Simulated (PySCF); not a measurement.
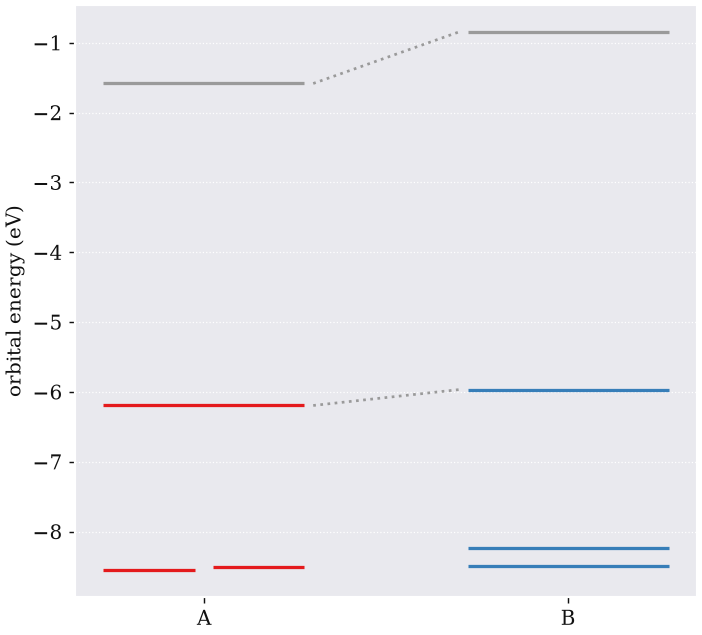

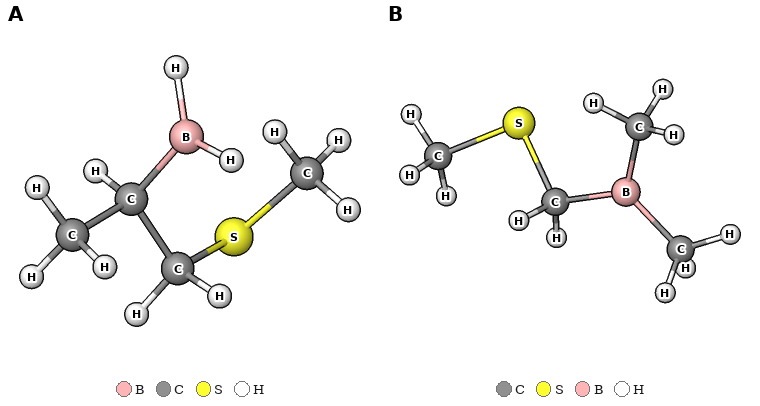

Related molecules: A is C₄H₁₁BS, SMILES B[C@H](C)CSC; B is C₄H₁₁BS, SMILES CSCB(C)C. Frontier orbital energies, B3LYP/def2-SVPD in PySCF 2.14.0, at a GFN2-xTB geometry (no frequency check); drawn are at most three filled levels and, in grey, the LUMO with any level within 0.03 eV of it; dotted lines join the HOMOs and the LUMOs.

**What does the change do to the frontier levels?**

From A to B the HOMO rises by 0.23 eV and the LUMO rises by 0.74 eV, so the separation goes from 4.61 to 5.12 eV.

Limits of at least one run: one conformer of a flexible molecule; the tight-binding geometry is rougher than a DFT one and adds to the error.

Run times: of two timed runs behind this (TDDFT B3LYP/def2-SVPD; inputs of 17 atoms), the shorter took 50 s of wall time and the longer 52 s, on one thread of Arm Neoverse N1. The hosts were shared, so the times are rough.
